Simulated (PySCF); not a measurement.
## C3H13NO2Si2: NMR shielding calculation

C3H13NO2Si2, computed with GIAO PBE0/pcSseg-1 NMR shielding, non-relativistic, gas phase (PySCF 2.14.0).

The geometry comes from this level: GFN2-xTB, proton held. Figures and captions count atoms from 1; the log counts them from 0 in places.

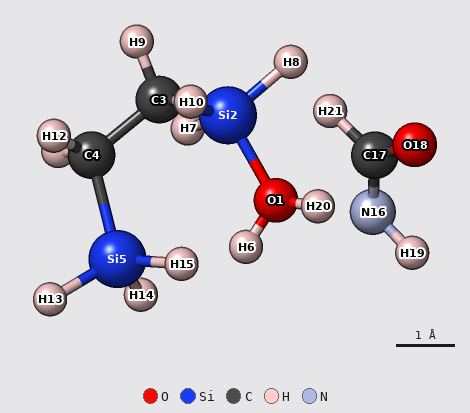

**Figure 1.** The structure (ball-and-stick view, seen at a tilt; atoms are numbered from 1 in the order of the input).

Input file:
```
{"job": {"kind": "nmr", "xc": "PBE0", "basis": "pcSseg-1", "pop": false, "iso": false}, "charge": 0, "multiplicity": 1, "parts": [{"atoms": "0-14", "charge": 0, "multiplicity": 1}, {"atoms": "15-20", "charge": 0, "multiplicity": 1}]}
O     -1.782840     1.980020     0.598520
Si    -1.569900     0.724770     1.762140
C      0.249570     0.190940     1.802380
C      0.769540    -0.516610     0.541610
Si     0.810730     0.549370    -1.038960
H     -1.654150     1.742450    -0.333980
H     -2.437650    -0.332010     1.234810
H     -2.083050     1.355860     2.960650
H      0.387710    -0.479650     2.653420
H      0.878290     1.061370     2.003680
H      0.178530    -1.417790     0.366470
H      1.786870    -0.861340     0.743630
H      1.716670    -0.062330    -2.007370
H     -0.554260     0.565810    -1.626170
H      1.188270     1.924150    -0.720760
N     -1.104360     4.127940     1.017620
C     -0.293060     4.218170     2.047240
O      0.318340     5.167280     2.503410
H     -1.242060     5.015420     0.547920
H     -1.552250     2.887720     0.757950
H     -0.192530     3.197380     2.539840
```

The first line tells a small driver script what to run in PySCF; the rest is the geometry in Å.

Machine: 1 CPU thread, shared host.

Launch command:
```bash
OMP_NUM_THREADS=1 python <driver script> task.json out
```

What the program printed:
```
coarse grid: 17800 points
cycle   1  E = -905.3503661975  dE =  9.009e-01  |g| = 1.005e+00  |ddm| = 3.944e+00
cycle   2  E = -903.4700529764  dE =  1.880e+00  |g| = 2.508e+00  |ddm| = 6.044e+00
cycle   3  E = -905.4374272667  dE = -1.967e+00  |g| = 7.125e-01  |ddm| = 5.946e+00
cycle   4  E = -905.5446653104  dE = -1.072e-01  |g| = 1.623e-01  |ddm| = 5.443e-01
cycle   5  E = -905.5500968774  dE = -5.432e-03  |g| = 1.067e-01  |ddm| = 2.915e-01
cycle   6  E = -905.5523938098  dE = -2.297e-03  |g| = 2.850e-02  |ddm| = 9.133e-02
cycle   7  E = -905.5525512391  dE = -1.574e-04  |g| = 6.183e-03  |ddm| = 2.574e-02
cycle   8  E = -905.5525587825  dE = -7.543e-06  |g| = 1.987e-03  |ddm| = 6.694e-03
final grid: 160720 points
cycle   9  E = -905.6153962923  dE = -3.295e-05  |g| = 1.201e-02  |ddm| = 3.235e-02
cycle  10  E = -905.6153311226  dE =  6.517e-05  |g| = 2.164e-02  |ddm| = 2.403e-02
cycle  11  E = -905.6154245574  dE = -9.343e-05  |g| = 2.880e-03  |ddm| = 1.658e-02
cycle  12  E = -905.6154263056  dE = -1.748e-06  |g| = 3.565e-04  |ddm| = 2.476e-03
cycle  13  E = -905.6154263305  dE = -2.489e-08  |g| = 1.090e-04  |ddm| = 3.765e-04
cycle  14  E = -905.6154263323  dE = -1.831e-09  |g| = 4.249e-05  |ddm| = 1.063e-04
cycle  15  E = -905.6154263327  dE = -3.527e-10  |g| = 8.778e-06  |ddm| = 3.945e-05
```

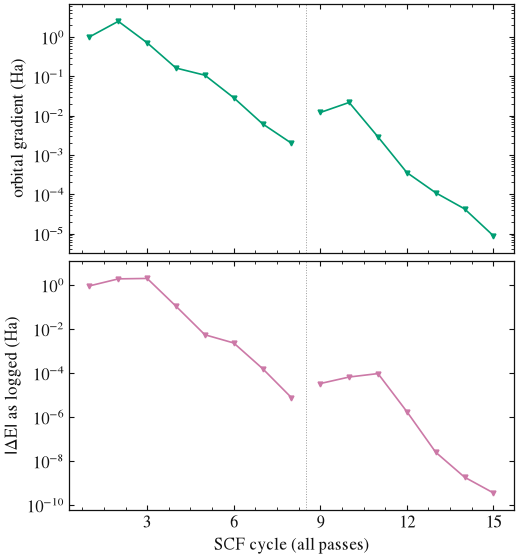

**Figure 2.** Convergence of the self-consistent field: orbital gradient and size of the energy change against the SCF cycle. The dotted line marks the change from a coarse to the final integration grid. The first 8 cycles use a coarse grid, the final grid takes over at cycle 9, and the field converges after 15 cycles in all.

```
converged SCF energy = -905.6154263327

GIAO shielding tensors (ppm)
atom      isotropic    diamagn.    paramagn.     s11        s22        s33       span
  0 O      265.129     393.925    -128.796    232.265    246.327    316.794     84.528
  1 Si     344.700     879.517    -534.818    279.986    364.489    389.624    109.638
  2 C      171.733     254.216     -82.483    163.173    171.224    180.801     17.628
  3 C      182.420     254.454     -72.034    171.325    181.696    194.239     22.913
  4 Si     414.445     882.879    -468.434    383.152    400.686    459.496     76.345
  5 H       27.989      32.939      -4.950     20.371     24.281     39.316     18.945
  6 H       26.662      29.589      -2.927     23.211     25.016     31.759      8.548
  7 H       26.246      27.699      -1.454     22.606     24.749     31.382      8.776
  8 H       30.502      30.417       0.084     24.507     28.902     38.096     13.589
  9 H       29.855      32.412      -2.557     25.968     27.910     35.686      9.718
 10 H       30.765      34.047      -3.282     26.287     28.670     37.339     11.052
 11 H       30.232      32.366      -2.134     24.204     28.322     38.168     13.964
 12 H       27.570      30.555      -2.985     23.854     24.991     33.865     10.011
 13 H       27.996      32.926      -4.930     24.850     27.445     31.694      6.845
 14 H       27.467      32.159      -4.692     23.932     26.899     31.571      7.639
 15 N      119.937     329.324    -209.387     14.389    160.507    184.915    170.526
 16 C       24.190     250.982    -226.792    -82.187     71.920     82.838    165.026
 17 O      -45.352     390.281    -435.632   -256.432   -129.630    250.007    506.440
 18 H       27.676      29.207      -1.531     24.226     25.704     33.098      8.871
 19 H       12.477      24.811     -12.334     -7.744     -5.161     50.336     58.080
 20 H       23.366      32.851      -9.485     18.151     24.144     27.804      9.652
```

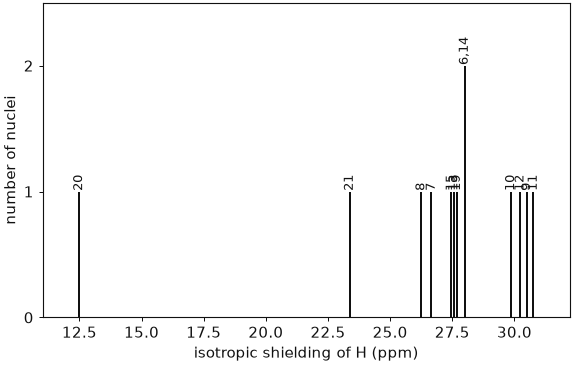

**Figure 3.** Isotropic shieldings of the hydrogen nuclei in this fixed geometry, labelled by atom number; shielding grows to the right, so chemical shift grows to the left. The least shielded is H20 (12.5 ppm), the most shielded H11 (30.8 ppm).

Key numbers:

```json
{"quantity": "outcome", "value": "converged"}
{"quantity": "total energy", "value": "−905.615426 hartree"}
{"quantity": "HOMO", "value": "−5.65 eV"}
{"quantity": "LUMO", "value": "−0.88 eV"}
{"quantity": "dipole moment", "value": "9.82 D"}
{"quantity": "isotropic shielding, O", "value": "−45.4 to 265.1 ppm"}
{"quantity": "isotropic shielding, Si", "value": "344.7 to 414.4 ppm"}
{"quantity": "isotropic shielding, C", "value": "24.2 to 182.4 ppm"}
{"quantity": "isotropic shielding, H", "value": "12.5 to 30.8 ppm"}
{"quantity": "isotropic shielding, N", "value": "119.9 ppm"}
{"quantity": "wall time", "value": "70 s"}
{"quantity": "peak memory", "value": "0.98 GiB"}
```

Hardware: one thread of Arm Neoverse N1. The machine was shared with other jobs.
